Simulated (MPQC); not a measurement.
**AsH2 (SMILES [AsH2]): levels of theory compared**

Aim: a comparison of 6 runs (UHF/STO-3G, UHF/3-21G, UHF/6-31G, UHF/def2-SVP, UB3LYP/6-31G*, UPBE0/def2-SVP) of AsH2. 

The results are computed with MPQC 2.3.1.

2 further runs of the same task are left out: 2 set aside as unsound or not needed.

## (1) The structure to begin with

AsH2 has 3 atoms, charge 0, and is taken as a doublet. As SMILES, `[AsH2]`. Geometry: a GFN2-xTB relaxation, a rough one for these elements and not checked as a minimum.

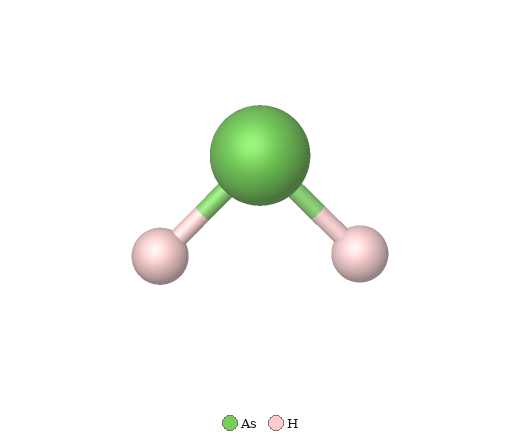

The structure, seen from a chosen angle (arsenic green, hydrogen pink).

## (2) Energy and forces at UHF/STO-3G (run 1)

Input file run.in:

```
molecule<Molecule>: (
  symmetry = c1
  unit = bohr
  { atoms geometry } = {
    As [ -1.07069992     0.63150868    -0.53430116 ]
    H  [ 1.27240929     1.43509581     0.85818132 ]
    H  [ -0.20170937    -2.06662339    -0.32388016 ]
  }
)
basis<GaussianBasisSet>: (
  name = "STO-3G"
  molecule = $:molecule
  basisdir = "."
  puream = yes
)
mpqc: (
  checkpoint = no
  savestate = no
  restart = no
  do_energy = yes
  do_gradient = yes
  optimize = no
  mole<UHF>: (
    molecule = $:molecule
    basis = $:basis
    total_charge = 0
    multiplicity = 2
    memory = 1000000000
    print_evals = yes
    maxiter = 120
    value_accuracy = 1e-08
    guess_wavefunction<UHF>: (
      molecule = $:molecule
      total_charge = 0
      multiplicity = 2
      memory = 1000000000
      value_accuracy = 1e-3
      basis<GaussianBasisSet>: (
        name = "STO-3G"
        molecule = $:molecule
      )
    )
  )
)
```

The basis set STO-3G is read from a file made from the Basis Set Exchange's data (not shown).

Launch:

```bash
$ mpqc run.in > run.out
```

Output:

```text
MPQC: Massively Parallel Quantum Chemistry
[...]
      USCF::init: total charge = 0
[...]
      iter     1 energy = -2210.0873907580 delta = 6.30694e-01
[...]
  <S^2>      = 0.757994
  total scf energy = -2210.4108203395
[...]
Value of the MolecularEnergy: -2210.4108203395
  Gradient of the MolecularEnergy:
      1   -0.0280367931
      2    0.0166691703
      3   -0.0139773835
      4    0.0178905437
      5    0.0010080906
      6    0.0101084387
      7    0.0101462494
      8   -0.0176772609
      9    0.0038689447
  Function Parameters:
    value_accuracy    = 4.118624e-09 (1.000000e-08) (computed)
[...]
      symmetry = c1
[...]
      nbasis = 20
[...]
    nalpha = 18
    nbeta = 17
[...]
```

Run time: 0.18 s. Hardware: 1 thread of Arm Neoverse V2, shared host.

## (3) Energy and gradient at UHF/3-21G (run 2)

run.in, as its differences from that of step 2:

```diff
@@ -2,7 +2,7 @@
   symmetry = c1
-  unit = bohr
+  unit = angstrom
   { atoms geometry } = {
-    As [ -1.07069992     0.63150868    -0.53430116 ]
-    H  [ 1.27240929     1.43509581     0.85818132 ]
-    H  [ -0.20170937    -2.06662339    -0.32388016 ]
+    As [ -0.566590     0.334180    -0.282740 ]
+    H  [ 0.673330     0.759420     0.454130 ]
+    H  [ -0.106740    -1.093610    -0.171390 ]
   }
@@ -10,3 +10,3 @@
 basis<GaussianBasisSet>: (
-  name = "STO-3G"
+  name = "3-21G"
   molecule = $:molecule
```

The basis set 3-21G is read from a file made from the Basis Set Exchange's data (not shown).

Launch:

```bash
$ mpqc run.in > run.out
```

Output:

```text
MPQC: Massively Parallel Quantum Chemistry
[...]
      USCF::init: total charge = 0
[...]
      iter     1 energy = -2210.0873907893 delta = 6.30694e-01
[...]
  <S^2>      = 0.757777
  total scf energy = -2224.5500515579
[...]
Value of the MolecularEnergy: -2224.5500515579
  Gradient of the MolecularEnergy:
      1    0.0047988861
      2   -0.0027149913
      3    0.0024065351
      4   -0.0060879296
      5   -0.0072785833
      6   -0.0041481311
      7    0.0012890435
      8    0.0099935746
      9    0.0017415960
  Function Parameters:
    value_accuracy    = 8.300306e-09 (1.000000e-08) (computed)
[...]
      symmetry = c1
[...]
      nbasis = 26
[...]
    nalpha = 18
    nbeta = 17
[...]
```

Run time: 0.24 s. Hardware: 1 thread of Arm Neoverse V2, shared host.

Runs 3 to 5 aren't shown in full; the table further down has their settings and results.

## (4) Energy and gradient at UPBE0/def2-SVP (run 6)

Input file input.in:

```
molecule<Molecule>: (
    symmetry = c1
    unit = bohr
    { atoms geometry } = {
        As [ -1.07069992     0.63150868    -0.53430116 ]
        H  [ 1.27240929     1.43509581     0.85818132 ]
        H  [ -0.20170937    -2.06662339    -0.32388016 ]
    }
)
basis<GaussianBasisSet>: (
    name = "def2-SVP"
    molecule = $:molecule
    basisdir = "."
    puream = yes
)
mpqc: (
    checkpoint = no
    savestate = no
    restart = no
    do_energy = yes
    do_gradient = yes
    optimize = no
    mole<UKS>: (
        molecule = $:molecule
        basis = $:basis
        total_charge = 0
        multiplicity = 2
        memory = 1000000000
        print_evals = yes
        maxiter = 120
        value_accuracy = 1e-08
        functional<SumDenFunctional>: (
            a0 = 0.25
            coefs = [ 0.75 1 ]
            funcs: [ <PBEXFunctional>: () <PBECFunctional>: () ]
        )
        integrator<RadialAngularIntegrator>: ( grid = xfine )
        guess_wavefunction<UHF>: (
            molecule = $:molecule
            total_charge = 0
            multiplicity = 2
            memory = 1000000000
            value_accuracy = 1e-3
            basis<GaussianBasisSet>: (
                name = "3-21G"
                molecule = $:molecule
            )
        )
    )
)
```

The basis set def2-SVP is read from a file made from the Basis Set Exchange's data (not shown).

Launch:

```bash
$ mpqc input.in > input.out
```

Output:

```text
MPQC: Massively Parallel Quantum Chemistry
[...]
      USCF::init: total charge = 0
[...]
      iter     1 energy = -2222.3852889855 delta = 6.26852e-01
[...]
  WARNING: BeckeIntegrationWeight usually uses the atomic maximum
           probability radius, however this is not available for
[...]
  Integrated electron density error = -0.000087152865
  iter     1 energy = -2236.1466077406 delta = 2.92960e-01
[...]
  Integrated electron density error = 0.000000014279
  iter    24 energy = -2236.4840568743 delta = 1.54864e-08
  Integrated electron density error = 0.000000014279
  iter    25 energy = -2236.4840568743 delta = 1.25156e-08
  Integrated electron density error = 0.000000014280
  iter    26 energy = -2236.4840568743 delta = 1.19669e-08
[...]
  <S^2>      = 0.754142
  total scf energy = -2236.4840568743
[...]
  Integrated electron density error = 0.000000013876
  Total Gradient:
[...]
Value of the MolecularEnergy: -2236.4840568743
  Gradient of the MolecularEnergy:
      1    0.0086165557
      2   -0.0049559190
      3    0.0043127425
      4   -0.0074324807
      5   -0.0048061264
      6   -0.0046475337
      7   -0.0011840750
      8    0.0097620454
      9    0.0003347912
  Unrestricted Kohn-Sham (UKS) Parameters:
    Function Parameters:
[...]
        symmetry = c1
[...]
        nbasis = 42
[...]
      nalpha = 18
      nbeta = 17
[...]
```

It took 27 s on 1 thread of Arm Neoverse V2, shared host.

## (5) Overview of the runs

```
run                                level  starting guess  integration grid   energy (Eh)   ⟨S²⟩  largest force (eV/Å)  wall time
  1                           UHF/STO-3G          STO-3G                 –  -2210.410820  0.758                 1.825     0.18 s
  2                            UHF/3-21G          STO-3G                 –  -2224.550052  0.758                 0.533     0.24 s
  3                            UHF/6-31G           3-21G                 –  -2234.974329  0.758                 0.508     0.72 s
  4                         UHF/def2-SVP          STO-3G                 –  -2235.062147  0.763                 0.349     0.99 s
  5  UB3LYP/6-31G* (spherical functions)           3-21G             xfine  -2236.787459  0.753                 0.810       18 s
  6                       UPBE0/def2-SVP           3-21G             xfine  -2236.484057  0.754                 0.557       27 s
```

## (6) Results

```
                       quantity           value
            run 6: total energy  -2236.48406 Eh
                    run 6: ⟨S²⟩           0.754
run 6: largest force on an atom      0.557 eV/Å
```

In words: Totals of different functionals can't be ranked against each other. In run 1 the basis is minimal, so the values are rough. All runs together took 48 s, the longest 27 s.
